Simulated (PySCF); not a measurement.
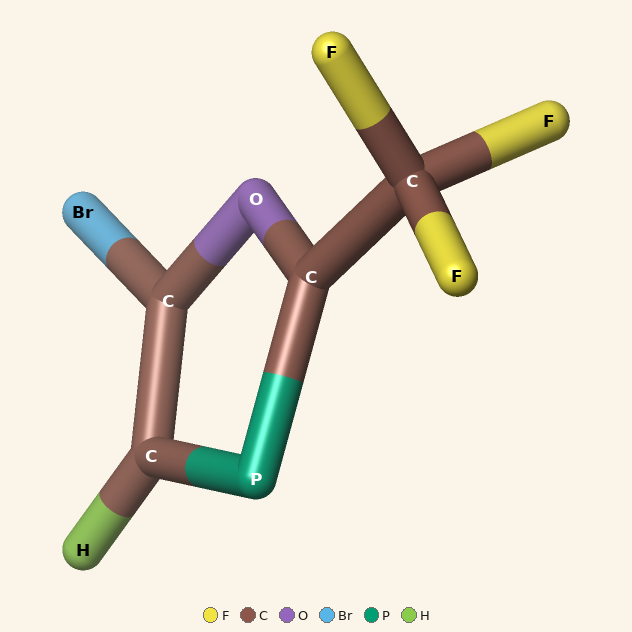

The geometry was computed by an optimisation with GFN2-xTB. No frequency run is at hand to confirm it as a minimum. Properties computed with CAM-B3LYP/def2-SVPD, gas phase (PySCF 2.14.0). Excitations: vertical, linear response.

### Estimate the dipole moment.

2.95 D.

### Give the brightest of the 8 lowest singlets at this level.

6.53 eV.

### Give the lowest vertical singlet excitation at this level.

4.99 eV.

### What is the HOMO energy (Kohn–Sham orbital)?

−8.80 eV.

The geometry is semi-empirical. Around Br, P such bond lengths and angles can be off by a tenth of an ångström or more and by several degrees, and values that hang on the shape move with them.

Run time: the TDDFT CAM-B3LYP/def2-SVPD run behind this (11 atoms in its input) needed 2.7 min of wall time on one thread (processor not recorded).
